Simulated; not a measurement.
## 3-layer antimonene (AB) in a perpendicular field

What dipole does a perpendicular field induce in the 3-layer antimonene (AB)? A positive field points along +c.

Program: an electronic-structure code. Level of theory: plane-wave DFT, PBE-D3(BJ), built-in PAW. Results are calculated unless marked as measured.

## (1) The structure

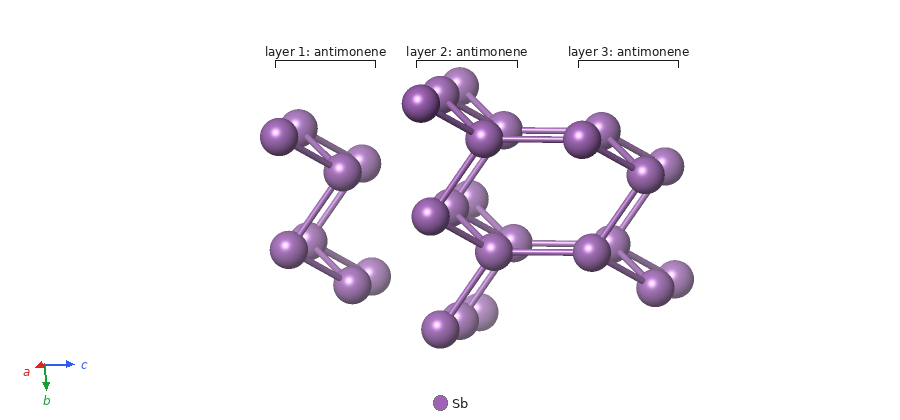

The starting structure, seen from the side, with the c axis across the page (antimony purple). 2×2×1 cells are drawn. Bonds to atoms that aren't drawn are left out. Some periodic images of atoms are drawn too.

The cell holds 6 atoms: 6 Sb. Its edges and angles: a = 4.120 Å, b = 4.120 Å, c = 52.950 Å, α = 90.0°, β = 90.0°, γ = 120.0°. Regions: layer 1: antimonene, 2 atoms (2 Sb); layer 2: antimonene, 2 atoms (2 Sb); layer 3: antimonene, 2 atoms (2 Sb). Vacuum lies along c.

Structure file:

```cif
data_structure
_symmetry_space_group_name_H-M 'P 1'
_symmetry_Int_Tables_number 1
_cell_length_a 4.1200
_cell_length_b 4.1200
_cell_length_c 52.9500
_cell_angle_alpha 90.000
_cell_angle_beta 90.000
_cell_angle_gamma 120.000
_cell_volume 778.38
loop_
_atom_site_label
_atom_site_type_symbol
_atom_site_fract_x
_atom_site_fract_y
_atom_site_fract_z
_atom_site_occupancy
Sb1 Sb 0.66667 0.33333 0.39660 1
Sb2 Sb 0.33333 0.66667 0.42776 1
Sb3 Sb 0.00000 0.00000 0.48442 1
Sb4 Sb 0.66667 0.33333 0.51558 1
Sb5 Sb 0.66667 0.33333 0.57224 1
Sb6 Sb 0.33333 0.66667 0.60340 1
```

## (2) Relaxing the slab

The starting cell is a guess, so the in-plane lattice and the atoms are relaxed first, with the slab cut off from its images along the normal.

The input, input.yaml:

```yaml
crystal:
  lattice:
    - [4.12, 0.0, 0.0]
    - [-2.06, 3.5680246636, 0.0]
    - [0.0, 0.0, 52.9500000009]
  atoms:
    - { symbol: Sb, position: [0.6666666667, 0.3333333333, 0.3966005666] }
    - { symbol: Sb, position: [0.3333333333, 0.6666666667, 0.4277620397] }
    - { symbol: Sb, position: [0.0, 0.0, 0.4844192635] }
    - { symbol: Sb, position: [0.6666666667, 0.3333333333, 0.5155807365] }
    - { symbol: Sb, position: [0.6666666667, 0.3333333333, 0.5722379603] }
    - { symbol: Sb, position: [0.3333333333, 0.6666666667, 0.6033994334] }
  periodic: [true, true, false]
kpoints:
  mp_grid: { grid: [12, 12, 1] }
hamiltonian:
  xc: pbe
  dispersion: d3bj
scf:
  occupations: { method: fermi_dirac, width: 0.05 }
  convergence: { dr2_threshold: 1.0e-09 }
relax:
  f_tol: 0.004
  max_steps: 90
  cell: {}
output:
  write_potential: true
  write_density: true
  volumetric_format: npy
```

Started as:

```
dft run input.yaml --threads 4 --pin off --max-ram 8192MiB --backend cpu --events-out ev --progress --plain --runs-dir out
```

Numbers of over 12 decimals in the logs are rounded to 6 here.

What it wrote:

```text
Warning: relax.cell: scf.convergence.dr2_threshold = 1e-9 eV is looser than the 1.36704621223e-10 eV advised for a relaxation that steers and ends on the stress (1e-10 eV for each atom of the cell: 6, times the square of relax.cell.stress_2d_tol = 0.05 N/m over 20.9 Å (the atoms' height at the walk's start and 5 Å past either face), 2.387e-2 GPa, over a crystal's default 0.05). What an SCF threshold leaves in a stress goes as its square root, and in the free energy as the threshold itself, and one threshold admits the most on a small cell: [figures from the program's tests cut] Set scf.convergence.dr2_threshold to 1.36704621223e-10 eV or tighter. [rest of the remark cut]
Engine: dft, aarch64-unknown-linux-gnu
Pseudopotentials: kind: paw
Pseudopotential: Sb, paw, valence charge 15, recommended cutoff 420 eV (normal), Sb.paw
Functional definition: PBE
  parameter kappa = 0.804
  parameter beta = 0.066725
  exchange = pbe_x(kappa = kappa, mu = beta*pi^2/3)
  correlation = pbe_c(beta = beta)
Crystal: 6 atoms, lattice volume = 778.379 Å³
Basis set: ecut = 420 eV, 15057 PW (Γ), exchange–correlation on 60×60×720 points (8 copies of the dense FFT grid, shifted against one another)
Bands: 54, of which v1, the nominal top of the filled ones, is band 45 counted from 1 (44 counted from 0)
Symmetry: 6 space group operations
Space group: P3m1 (ITA 156), of the structure as read, at distance tolerance 9.2e-5 Å
k-points: 19 of 144 (time reversal used)
Non-local potential: Sb, projectors of the file, l = 0: 2, l = 1: 2, l = 2: 2, l = 3: 2
PAW form: soft (Blöchl's): semilocal exchange-correlation on the pseudo side does not see the compensation charge
PAW one-centre angular grid: Sb, 590 points (default); XC on 64 Gauss nodes
Initial density: superposition of atomic densities (neutral atoms: chi_scale 0, normalization atom), corrected by the library's trained network
Initial wavefunctions: pseudopotential atomic-orbital guess
Functional: x = pbe(κ = 0.804, μ = 0.219515), c = pbe(β = 0.066725)
SCF iter   1: F=—  HF=-38908.149703 eV  |F-HF|=—  |Δ(HF+E_count)|=         —  Δρ=9.38e-4  dr2=7.89e-2  ethr=1.77e-3  ⟨swp⟩=17.3  Hψ=6500  notcnv=0  defer=6
preconditioner: auto → LDOS  [metal: Δε(μ)=0.026 eV  Ē_g=7.398 eV  σ=0.050 eV  W_gap=0.13  n_scr=110 (ndim 8)  ℏωp=7.3 eV  f_vac=0.717  D(μ)=1.93/eV (n_scr^D=10)  β→1.0]
SCF iter   2: F=—  HF=-38908.146421 eV  |F-HF|=—  |Δ(HF+E_count)|=   3.28e-3  Δρ=6.79e-4  dr2=2.71e-2  ethr=8.77e-5  ⟨swp⟩=3.9  Hψ=2011  notcnv=0  defer=29
SCF iter   3: F=—  HF=-38908.143761 eV  |F-HF|=—  |Δ(HF+E_count)|=   2.66e-3  Δρ=2.46e-4  dr2=5.86e-3  ethr=3.01e-5  ⟨swp⟩=2.9  Hψ=1515  notcnv=0  defer=29
SCF iter   4: F=—  HF=-38908.143365 eV  |F-HF|=—  |Δ(HF+E_count)|=   3.95e-4  Δρ=7.80e-5  dr2=2.81e-4  ethr=6.52e-6  ⟨swp⟩=2.5  Hψ=1232  notcnv=0  defer=29
SCF iter   5: F=—  HF=-38908.143328 eV  |F-HF|=—  |Δ(HF+E_count)|=   3.77e-5  Δρ=2.07e-5  dr2=7.48e-6  ethr=3.12e-7  ⟨swp⟩=3.0  Hψ=1541  notcnv=0  defer=29
SCF iter   6: F=—  HF=-38908.143357 eV  |F-HF|=—  |Δ(HF+E_count)|=   2.92e-5  Δρ=9.00e-6  dr2=1.10e-6  ethr=8.31e-9  ⟨swp⟩=2.9  Hψ=2034  notcnv=0  defer=29
SCF iter   7: F=—  HF=-38908.143357 eV  |F-HF|=—  |Δ(HF+E_count)|=   8.87e-8  Δρ=2.50e-6  dr2=6.68e-8  ethr=1.23e-9  ⟨swp⟩=3.0  Hψ=2189  notcnv=0  defer=29
SCF iter   8: F=—  HF=-38908.143357 eV  |F-HF|=—  |Δ(HF+E_count)|=   1.38e-7  Δρ=8.21e-7  dr2=9.34e-9  ethr=7.42e-11  ⟨swp⟩=3.0  Hψ=2121  notcnv=0  defer=29
SCF iter   9: F=—  HF=-38908.143357 eV  |F-HF|=—  |Δ(HF+E_count)|=   2.35e-8  Δρ=2.42e-7  dr2=1.20e-9  ethr=1.04e-11  ⟨swp⟩=3.2  Hψ=1992  notcnv=0  defer=29
SCF iter  10: F=-38908.143357 eV  HF=-38908.143357 eV  |F-HF|=2.18e-11  |Δ(HF+E_count)|=   4.25e-9  Δρ=6.95e-8  dr2=1.32e-10  ethr=1.11e-12  ⟨swp⟩=11.3  Hψ=6854  notcnv=0
SCF 1 converged in 10 iterations: F = -38908.143357 eV  dr2 = 1.32e-10
  greatest PAW one-centre occupation: 0.996 electrons in one spin orbital (limit 2), on the Sb atom at site 3 (counted from 0), in its partial waves of l = 2
relax step   1: F+E_penalty+E_count = -38908.14335702 eV  Δ(F+E_penalty+E_count) = +0.000e0 eV  max|allowed force component| = 9.644e-1 eV/Å  Δτ_max = 0.0000 Å  P = -0.362 N/m  Ω = 778.379 Å³  fix = [c, alpha, beta]  reactions: c +0.000 N/m  (10 SCF iters, accepted)
Crystal: 6 atoms, lattice volume = 778.681 Å³
Initial density: handed on by an earlier stage of this run
Initial wavefunctions: those handed on with the density
iter 1 solved again at ethr=6.08e-5 eV; its pass at ethr=3.10e-3 eV (dr2=5.47e-2 eV) is discarded
SCF iter   1: F=—  HF=-38908.398685 eV  |F-HF|=—  |Δ(HF+E_count)|=         —  Δρ=2.93e-3  dr2=5.44e-2  ethr=6.08e-5  ⟨swp⟩=2.8  Hψ=6092  notcnv=0
preconditioner: auto → LDOS  [metal: Δε(μ)=0.098 eV  Ē_g=7.452 eV  σ=0.050 eV  W_gap=0.45  n_scr=110 (ndim 8)  ℏωp=7.3 eV  f_vac=0.716  D(μ)=1.07/eV (n_scr^D=8)  β→1.0]
SCF iter   2: F=—  HF=-38908.402495 eV  |F-HF|=—  |Δ(HF+E_count)|=   3.81e-3  Δρ=7.93e-4  dr2=3.82e-2  ethr=6.05e-5  ⟨swp⟩=3.6  Hψ=2119  notcnv=0
SCF iter   3: F=—  HF=-38908.400477 eV  |F-HF|=—  |Δ(HF+E_count)|=   2.02e-3  Δρ=6.41e-4  dr2=2.88e-2  ethr=4.25e-5  ⟨swp⟩=3.1  Hψ=1963  notcnv=0
SCF iter   4: F=—  HF=-38908.397712 eV  |F-HF|=—  |Δ(HF+E_count)|=   2.76e-3  Δρ=2.53e-4  dr2=3.24e-3  ethr=3.20e-5  ⟨swp⟩=1.9  Hψ=1160  notcnv=0
SCF iter   5: F=—  HF=-38908.397177 eV  |F-HF|=—  |Δ(HF+E_count)|=   5.35e-4  Δρ=6.33e-5  dr2=2.43e-4  ethr=3.60e-6  ⟨swp⟩=2.2  Hψ=1349  notcnv=0
SCF iter   6: F=—  HF=-38908.397149 eV  |F-HF|=—  |Δ(HF+E_count)|=   2.82e-5  Δρ=1.38e-5  dr2=1.10e-5  ethr=2.70e-7  ⟨swp⟩=2.5  Hψ=1317  notcnv=0
SCF iter   7: F=—  HF=-38908.397160 eV  |F-HF|=—  |Δ(HF+E_count)|=   1.09e-5  Δρ=5.26e-6  dr2=4.72e-7  ethr=1.22e-8  ⟨swp⟩=3.1  Hψ=1912  notcnv=0
SCF iter   8: F=—  HF=-38908.397190 eV  |F-HF|=—  |Δ(HF+E_count)|=   3.00e-5  Δρ=1.29e-6  dr2=2.80e-8  ethr=5.24e-10  ⟨swp⟩=3.3  Hψ=1959  notcnv=0
SCF iter   9: F=—  HF=-38908.397190 eV  |F-HF|=—  |Δ(HF+E_count)|=   4.36e-8  Δρ=4.00e-7  dr2=2.33e-9  ethr=3.11e-11  ⟨swp⟩=2.9  Hψ=2021  notcnv=0
SCF iter  10: F=-38908.397190 eV  HF=-38908.397190 eV  |F-HF|=2.85e-9  |Δ(HF+E_count)|=   2.81e-9  Δρ=1.28e-7  dr2=1.62e-10  ethr=1.11e-12  ⟨swp⟩=11.8  Hψ=7194  notcnv=0
SCF 2 converged in 10 iterations: F = -38908.397190 eV  dr2 = 1.62e-10
  greatest PAW one-centre occupation: 0.996 electrons in one spin orbital (limit 2), on the Sb atom at site 4 (counted from 0), in its partial waves of l = 2
[...]
SCF 3 converged in 10 iterations: F = -38908.510619 eV  dr2 = 1.88e-10
  greatest PAW one-centre occupation: 0.996 electrons in one spin orbital (limit 2), on the Sb atom at site 2 (counted from 0), in its partial waves of l = 2
relax step   3: F+E_penalty+E_count = -38908.51061899 eV  Δ(F+E_penalty+E_count) = -1.134e-1 eV  max|allowed force component| = 2.358e-1 eV/Å  Δτ_max = 0.1936 Å  P = +0.522 N/m  Ω = 776.239 Å³  energy of the carried Pulay correction = +1.000e-4 eV  fix = [c, alpha, beta]  reactions: c +0.000 N/m  (10 SCF iters, accepted)
[...]
relax step   4: F+E_penalty+E_count = -38908.51631236 eV  Δ(F+E_penalty+E_count) = -5.693e-3 eV  max|allowed force component| = 1.239e-1 eV/Å  Δτ_max = 0.1437 Å  P = +0.746 N/m  Ω = 786.305 Å³  energy of the carried Pulay correction = -3.681e-4 eV  fix = [c, alpha, beta]  reactions: c +0.000 N/m  (10 SCF iters, accepted)
[...]
relax step   5: F+E_penalty+E_count = -38908.52840047 eV  Δ(F+E_penalty+E_count) = -1.209e-2 eV  max|allowed force component| = 4.061e-2 eV/Å  Δτ_max = 0.0845 Å  P = +0.155 N/m  Ω = 786.857 Å³  energy of the carried Pulay correction = -3.937e-4 eV  fix = [c, alpha, beta]  reactions: c +0.000 N/m  (9 SCF iters, accepted)
[...]
relax step   6: F+E_penalty+E_count = -38908.53061284 eV  Δ(F+E_penalty+E_count) = -2.212e-3 eV  max|allowed force component| = 2.041e-2 eV/Å  Δτ_max = 0.0572 Å  P = -0.105 N/m  Ω = 790.489 Å³  energy of the carried Pulay correction = -5.610e-4 eV  fix = [c, alpha, beta]  reactions: c +0.000 N/m  (9 SCF iters, accepted)
[...]
relax step   7: F+E_penalty+E_count = -38908.53094700 eV  Δ(F+E_penalty+E_count) = -3.342e-4 eV  max|allowed force component| = 4.124e-3 eV/Å  Δτ_max = 0.0159 Å  P = +0.034 N/m  Ω = 787.834 Å³  energy of the carried Pulay correction = -4.388e-4 eV  fix = [c, alpha, beta]  reactions: c +0.000 N/m  (8 SCF iters, accepted)
[...]
relax step   8: F+E_penalty+E_count = -38908.53093952 eV  Δ(F+E_penalty+E_count) = +7.483e-6 eV  max|allowed force component| = 4.045e-4 eV/Å  Δτ_max = 0.0019 Å  P = +0.003 N/m  Ω = 788.412 Å³  energy of the carried Pulay correction = -4.654e-4 eV  fix = [c, alpha, beta]  reactions: c +0.000 N/m  (6 SCF iters, accepted)
Initial wavefunctions: pseudopotential atomic-orbital guess (no wavefunctions were taken with the density)
iter 1 solved again at ethr=1.18e-6 eV; its pass at ethr=3.10e-3 eV (dr2=1.07e-3 eV) is discarded
SCF iter   1: F=—  HF=-38908.531592 eV  |F-HF|=—  |Δ(HF+E_count)|=         —  Δρ=6.41e-6  dr2=7.39e-8  ethr=1.18e-6  ⟨swp⟩=5.0  Hψ=9728  notcnv=0
eigensolver tolerance schedule: the retry pair's looser diagonalisation over-reported the residual by 14411.77 of it (diagonalisation noise at an unbounded share of the residual, at the tolerance the schedule requests for it); recorded, not acted on — ethr = c·dr2/N_el stays at c = 1.0e-1
SCF iter   2: F=—  HF=-38908.531397 eV  |F-HF|=—  |Δ(HF+E_count)|=   1.96e-4  Δρ=3.13e-6  dr2=9.20e-8  ethr=8.21e-11  ⟨swp⟩=6.0  Hψ=3471  notcnv=0
SCF iter   3: F=—  HF=-38908.531397 eV  |F-HF|=—  |Δ(HF+E_count)|=   3.61e-8  Δρ=5.90e-7  dr2=1.07e-8  ethr=8.21e-11  ⟨swp⟩=2.5  Hψ=1913  notcnv=0
SCF iter   4: F=—  HF=-38908.531397 eV  |F-HF|=—  |Δ(HF+E_count)|=   1.43e-9  Δρ=7.08e-7  dr2=4.24e-8  ethr=1.19e-11  ⟨swp⟩=3.3  Hψ=2018  notcnv=0  recentre
SCF iter   5: F=-38908.531397 eV  HF=-38908.531397 eV  |F-HF|=2.42e-9  |Δ(HF+E_count)|=   5.41e-9  Δρ=1.32e-7  dr2=2.26e-10  ethr=1.11e-12  ⟨swp⟩=15.3  Hψ=8527  notcnv=0
SCF 9 converged in 5 iterations: F = -38908.531397 eV  dr2 = 2.26e-10
relax step   9: F+E_penalty+E_count = -38908.53139664 eV  Δ(F+E_penalty+E_count) = -4.571e-4 eV  max|allowed force component| = 4.322e-4 eV/Å  Δτ_max = 0.0000 Å  P = +0.001 N/m  Ω = 788.412 Å³  fix = [c, alpha, beta]  reactions: c +0.000 N/m  stress off target by 8.19e-4 N/m on what of the cell is left free  SCF on the basis re-selected at this cell (its energy is not comparable with the rows above)  (5 SCF iters)
basis re-selected at this cell: Δ(F+E_penalty+E_count) = -4.571e-4 eV, ΔP = -0.002 N/m vs the last step (what re-selecting the basis moved, of the pressure what is left beyond the Pulay correction that the steps carried, after the strain that the cell walked since its last selection, with what the two solves' SCF thresholds leave and, on support functions, any second-order correction that the steps lacked; it is no m [...]
WARN: The output density's exchange-correlation potential varies sharply where the density is thin. Do not read a vacuum level from v_tot or v_xc, or from such a field of the output density. On a cell that repeats whose density bears no net charge and no dipole along the vacuum's axis use v_es (v_loc + v_h of the components); under efield.dipole_correction with no amplitude use v_es + v_field, which holds any externa [...]
SCF converged after 5 iterations
Free energy (F): -38908.531397 eV
Harris-Foulkes:  -38908.531397 eV  (|F-HF|=2.42e-9)
Internal energy: -38908.521761 eV  (E = F + TS)
E sigma→0 (E₀):  -38908.526579 eV
Entropy (-TS):   -0.009635 eV (-1.606 meV/atom)
Fermi energy:    -3.916799 eV
--- Per-component energies (eV) ---
  E_band       = -2280.977994
  E_kinetic    = 1240.369654
  E_local      = -440232.141151  (includes V_loc(G=0)·N_el)
  E_nonlocal   = 2172.860326
  E_hartree    = 219039.325752
  E_xc         = -829.108387
  E_vxc        = -575.114808  (∫ρ·V_xc dr)
  E_paw        = -27451.500562  (= ΣΔE_a)
  E_vpaw       = -2965.600504  (= ΣTr[D̂ρ^β])
  E_aug_tail   = -0.000009  (compensation charges beyond the density's cutoff)
  E_ewald      = 207153.740080
  E_disp       = -2.067466  (pairwise vdW)
  E_smearing   = -0.009635  (= −TS)
  E_closure    = 0.000000  (closes the sum)
  Σ components = -38908.531397   (vs F -38908.531397, Δ=0.00e0)
--- Forces (eV/Å), atoms counted from 1 ---
  atom   1  Sb    -0.00000000    -0.00000000     0.00019973
  atom   2  Sb     0.00000000    -0.00000000    -0.00018482
  atom   3  Sb     0.00000000     0.00000000     0.00002208
  atom   4  Sb     0.00000000     0.00000000    -0.00035830
  atom   5  Sb     0.00000000    -0.00000000     0.00043216
  atom   6  Sb     0.00000000     0.00000000    -0.00011096
  max |Σ_I F_I| component: 1.14e-7 eV/Å
--- 2D stress c σ (N/m, compression-positive) ---
        0.000819      -0.000000      -0.000000
        0.000000       0.000819       0.000000
       -0.000000       0.000000       0.000000
  P = ½ c Tr σ = 0.0008 N/m
--- Band table (eV; the first three rows and the last of 19) ---
  k-point 0: bands = [... 41 lower, -4.9882, -4.8971, -4.8971, -4.0780, -3.5921, -3.0237, -2.8251, -2.8251, ... 5 higher]
  k-point 1: bands = [... 41 lower, -5.0973, -5.0268, -4.9775, -3.8354, -3.2972, -2.8299, -2.6787, -2.5422, ... 5 higher]
  k-point 2: bands = [... 41 lower, -5.4479, -5.3149, -5.0170, -4.4805, -3.1730, -2.9796, -2.4180, -2.3940, ... 5 higher]
  k-point 18: bands = [... 41 lower, -6.7683, -6.7391, -6.5801, -5.8975, -3.4508, -3.0907, -2.8920, -2.3816, ... 5 higher]
  the weakly bound empty levels are not read free of the cell's end (no_gap_told)
--- Relaxed structure (8 steps of the walk, 8 accepted, 1 SCFs on fresh bases) ---
  F+E_penalty+E_count = -38908.53139664 eV   max|allowed force component| = 4.322e-4 eV/Å   (the final SCF, on the basis selected at the relaxed cell)
  cell:  # Å, volume = 788.4118 Å³
    - [4.146467, 0.0, 0]
    - [-2.073234, 3.590946, 0]
    - [0, 0, 52.9500000009]
  atoms:
    - { symbol: Sb, position: [0.666667, 0.333333, 0.401469] }
    - { symbol: Sb, position: [0.333333, 0.666667, 0.431789] }
    - { symbol: Sb, position: [-2.4671622769088898e-17, -1.8503717076816675e-17, 0.475924] }
    - { symbol: Sb, position: [0.666667, 0.333333, 0.506295] }
    - { symbol: Sb, position: [0.666667, 0.333333, 0.576939] }
    - { symbol: Sb, position: [0.333333, 0.666667, 0.607584] }
```

Elapsed: 3.4 min, on 4 threads of Arm Neoverse V1, shared host; peak memory 1.6 GiB.

Relaxation path:

| step | energy less that of the first step (eV) | largest force component (eV/Å) | volume (Å³) |
| --- | --- | --- | --- |
| 1 | 0.0000 | 0.9644 | 778.38 |
| 2 | -0.2538 | 0.3483 | 778.68 |
| 3 | -0.3673 | 0.2358 | 776.24 |
| 4 | -0.3730 | 0.1239 | 786.30 |
| 5 | -0.3850 | 0.0406 | 786.86 |
| 6 | -0.3873 | 0.0204 | 790.49 |
| 7 | -0.3876 | 0.0041 | 787.83 |
| 8 | -0.3876 | 0.0004 | 788.41 |
| 9* | -0.3880 | 0.0004 | 788.41 |

Relaxation steps marked * repeat the geometry before them on a plane-wave basis chosen anew for their cell, so energy and pressure can jump there.

The run keeps the 6 symmetry operations that it works with, so distortions that break them were not tested.

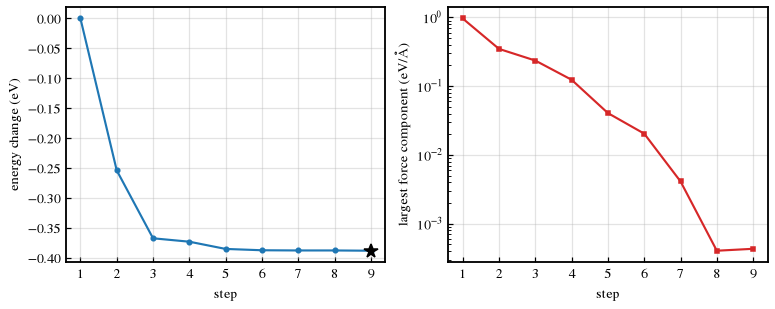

Energy and largest force along the relaxation. Stars mark steps on a basis chosen anew.

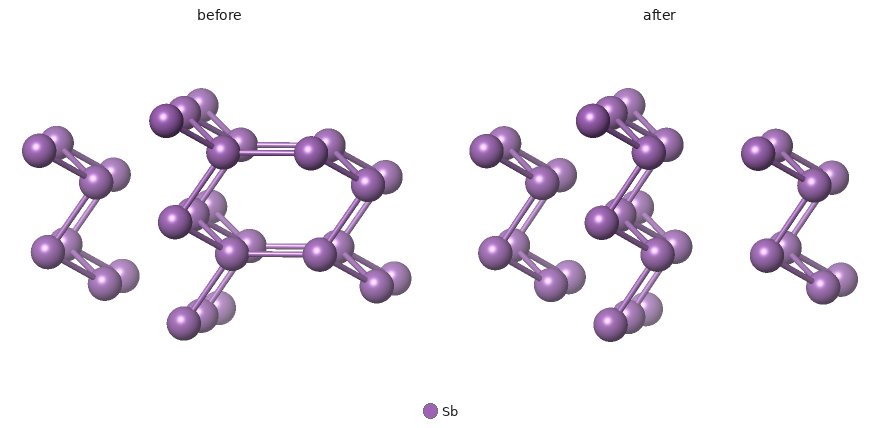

The structure before and after the relaxation, drawn at the same scale. Bonds to atoms that aren't drawn are left out.

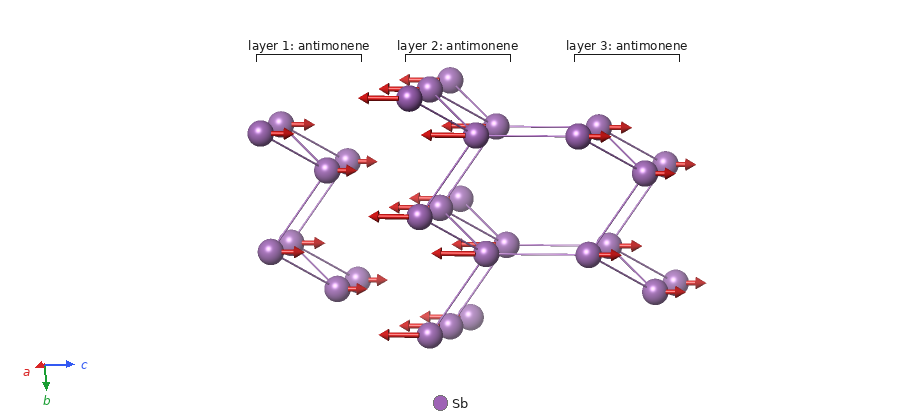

Displacements in the relaxation, exaggerated, measured against the changing cell; the longest in the cell stands for 0.49 Å. Bonds to atoms that aren't drawn are left out. 2×2×1 cells are drawn. Some periodic images of atoms are drawn too.

| cell as run | before | after | change |
| --- | --- | --- | --- |
| a (Å) | 4.120 | 4.146 | +0.6 % |
| b (Å) | 4.120 | 4.146 | +0.6 % |

The atoms that moved most (Å, along periodic axes as changes of fractional coordinates times the final cell, across vacuum about the mean position):

| atom | dx | dy | dz | length |
| --- | --- | --- | --- | --- |
| Sb4 | 0.000 | 0.000 | -0.492 | 0.492 |
| Sb3 | 0.000 | 0.000 | -0.450 | 0.450 |
| Sb1 | 0.000 | 0.000 | 0.258 | 0.258 |
| Sb5 | 0.000 | 0.000 | 0.249 | 0.249 |
| Sb6 | 0.000 | 0.000 | 0.222 | 0.222 |
| Sb2 | 0.000 | 0.000 | 0.213 | 0.213 |

Final coordinates:

```xyz
6
Lattice="4.1465 0.0000 0.0000 -2.0732 3.5909 0.0000 0.0000 0.0000 52.9500" Properties=species:S:1:pos:R:3
Sb    2.0732    1.1970   21.2578
Sb    0.0000    2.3940   22.8632
Sb    0.0000    0.0000   25.2002
Sb    2.0732    1.1970   26.8083
Sb    2.0732    1.1970   30.5489
Sb    0.0000    2.3940   32.1716
```

Numbers from this step:

```
energy at zero smearing : -38908.5266 eV
```

The lattice constant a goes from 4.120 to 4.146 Å.

(Part 1 of 3 ends here.)

[Logs are printed without paths, hosts, clocks, repeated set-up lines and the standing remarks that a program may print on its own settings, such as how far it seeks lower states.]

[Hosts, paths, dates, database ids (printed as entryN), source tags and the programs' standing remarks are cut or masked in the printed files.]

[Maps of the electrostatic potential energy from the program leave out the sawtooth potential of an applied field or a dipole correction, so their vacuum need not be flat; planar profiles and work functions include it.]
